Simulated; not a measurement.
## Electronic structure of SiF₄···CH₃ (doublet) in real space

```xyz
9

F     1.4389   -0.7329   -0.8391
Si   -0.0577   -1.0736   -1.1304
F    -0.1165   -2.1499   -2.2636
F    -0.7375   -1.6555    0.1502
F    -0.8178    0.2037   -1.6115
C     0.0720    1.3413    1.4123
H    -0.4959    2.0374    0.8123
H    -0.4371    0.6795    2.0979
H     1.1516    1.3500    1.3720
```

The reactant side of a reaction path; geometry: PBE0-D4/def2-TZVP.

Theory: UKS PBE0-D4/def2-TZVPP.

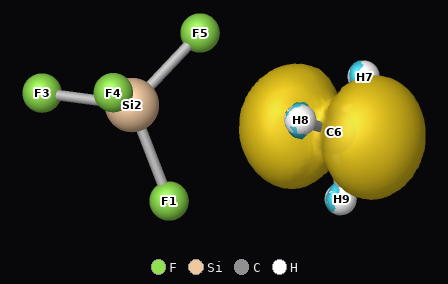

Figure 1. Isosurfaces of the spin density at +0.04 (yellow) and −0.04 e/Å³ (cyan), seen at a tilt.

Where is the unpaired spin?

The unpaired spin (1 electron) lies mostly on C6 (about 0.8), in electrons by Hirshfeld's partition.

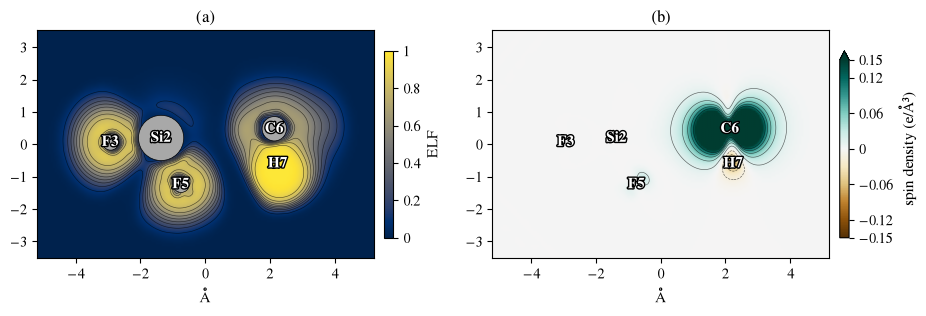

Figure 2. (a) ELF; (b) spin density on the plane of atoms F3, Si2 and F5. Grey discs cover the atomic cores in the ELF map.

What do the fields say about this system?

- The plane passes through Si, F, C and H nuclei.
- C6···Si2 (3.51 Å): the ELF dips to about 0 between them; a non-bonded, intermolecular contact.
- Si–F (1.56 Å): the ELF peaks at about 0.85 in the valence shell of F, 0.6 Å from its nucleus, and is about 0.50 at the midpoint.
- C–H (1.08 Å): the ELF climbs to about 1 towards the hydrogen, as it does in any bond to H; an ordinary covalent bond to hydrogen.
- The ELF also peaks beside F5 and F3, away from the bonds: non-bonding electrons, paired or unpaired.

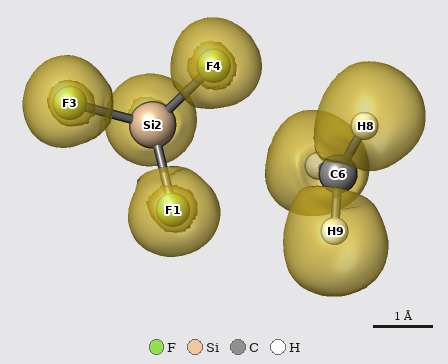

Figure 3. Isosurface of the electron localisation function at 0.75 (yellow), seen at a tilt. Core shells and regions of very low density are left out.

Where are the electrons localised?

At this value the surface marks out three regions around hydrogen nuclei and four regions wrapped around F (its lone pairs, merged into a ring or cap).

The PBE0-D4/def2-TZVPP run behind this (9 atoms in its input) took 3.7 s of wall time on 4 threads of AMD EPYC 7R13. Launch command: `dft run in.yaml --threads 4 --pin off --events-out ev --progress --plain --max-ram 46080MiB --backend cpu`. The host was shared with other jobs. The program was a development build.
